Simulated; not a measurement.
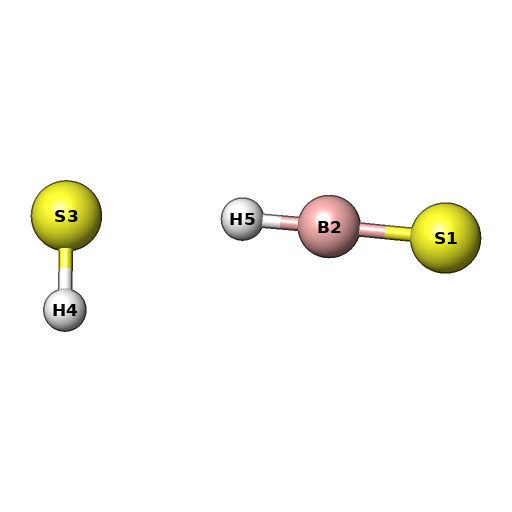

Atoms carry their numbers in the input. Charge −1, singlet. The computed structure is the end point of a PBE0-D4/def2-TZVPD optimisation. No frequency run is at hand to confirm it as a minimum.

Describe the coordination of atom 2.

B2 has 2 neighbours (S1 at 1.62, H5 at 1.20 Å); the arrangement is linear.

Cost: the PBE0-D4/def2-TZVPD run behind this (5 atoms in its input) took 1.7 min of wall time on 2 threads of Arm Neoverse V2. The host was shared, and the program was a development build.
